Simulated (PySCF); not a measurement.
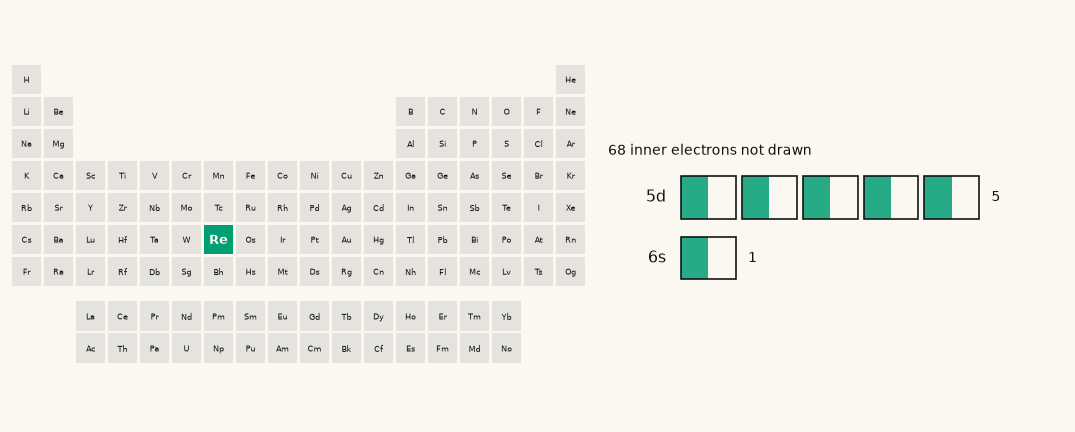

Figure 1. Left, the place of rhenium in the periodic table; right, the outer shells of the nominal configuration: a box for each of the 2l + 1 orbitals, shaded by the share of the shell that is filled, with the electron count at the right.

## Run report: Re⁺, atomic calculation

Re⁺, configuration 1s2 2s2 2p6 3s2 3p6 3d10 4s2 4p6 4d10 4f14 5s2 5p6 5d5 6s1, multiplicity 7. Computed at this level: unrestricted LDA, x2c-TZVPPall, spin-free X2C-1e, Gaussian nucleus (PySCF).

## Input
```python
from pyscf import gto, scf, dft, mp, cc
import basis_set_exchange as bse
mol = gto.M(atom="Re 0 0 0", charge=1, spin=6, symmetry="D2h",
            basis=gto.basis.parse(bse.get_basis("x2c-TZVPPall", elements=["Re"], fmt="nwchem")),
            nucmod="G")
mf = dft.UKS(mol, xc="LDA,VWN").sfx2c1e()
mf.irrep_nelec = {'Ag': (12, 9), 'B1g': (3, 2), 'B2g': (3, 2), 'B3g': (3, 2), 'Au': (1, 1), 'B1u': (6, 6), 'B2u': (6, 6), 'B3u': (6, 6)}
mf.kernel()
```

The script is an equivalent of what the driver set up; the driver started from orbitals of its own, so the log can be shorter than this script's would be, and it computed the properties (radii, ⟨L²⟩, response) afterwards. It held the occupations shell by shell, which the script's counts by irreducible representation don't always enforce.

Hardware: 1 CPU thread, shared host.

## Log (extracts)
```
damping factor = 0
level_shift factor = 0
DIIS = <class 'pyscf.scf.diis.CDIIS'>
diis_start_cycle = 1
diis_space = 10
diis_damp = 0
SCF conv_tol = 1e-09
SCF conv_tol_grad = None
number electrons alpha = 40  beta = 34
XC functionals = LDA,VWN
    P. A. M. Dirac.,  Math. Proc. Cambridge Philos. Soc. 26, 376 (1930)
    F. Bloch.,  Z. Phys. 57, 545 (1929)
    S. H. Vosko, L. Wilk, and M. Nusair.,  Can. J. Phys. 58, 1200 (1980)
cycle= 1 E= -16682.6465459316  delta_E= -0.0336  |g|= 0.349  |ddm|= 0.458
cycle= 2 E= -16682.6406663411  delta_E= 0.00588  |g|= 0.405  |ddm|= 0.313
cycle= 3 E= -16682.6558652224  delta_E= -0.0152  |g|= 0.0195  |ddm|= 0.203
cycle= 4 E= -16682.655950617  delta_E= -8.54e-05  |g|= 0.000764  |ddm|= 0.0196
cycle= 5 E= -16682.6559508441  delta_E= -2.27e-07  |g|= 6.48e-05  |ddm|= 0.00115
cycle= 6 E= -16682.655950846  delta_E= -1.9e-09  |g|= 3.28e-06  |ddm|= 0.000104
cycle= 7 E= -16682.655950846  delta_E= -1.46e-11  |g|= 4.86e-08  |ddm|= 1.95e-06
converged SCF energy = -16682.655950846  <S^2> = 12.00112  2S+1 = 7.0003201
```

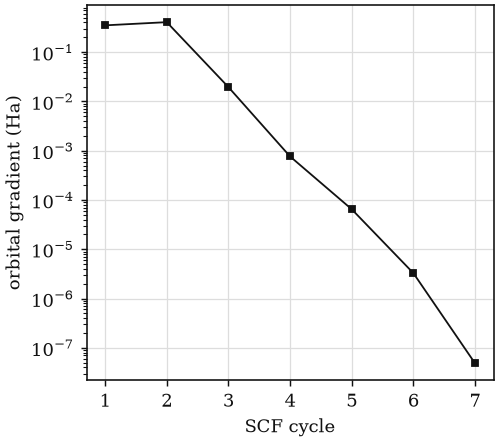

Figure 2. Convergence: orbital gradient against the SCF cycle. The residual falls almost steadily, with no more than small rises or pauses. It goes from 0.35 to 4.9×10⁻⁸ in 7 steps.

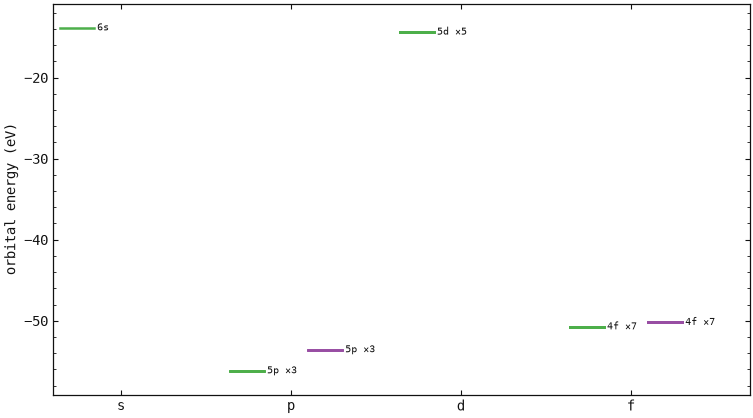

Figure 3. Orbital energies of the mean field, from the top down to −56.2 eV, by angular momentum, α spin at the left of each column and β at the right; ×n counts the orbitals under one label. The highest filled orbital is 6s α at −13.8 eV, the lowest empty one s β at −11.2 eV.

## Results in brief

- outcome: converged
- total energy: −16682.6560 hartree
- ⟨S²⟩: 12.001
- SCF iterations: 7
- CPU time: 4.4 s (integrals apart)
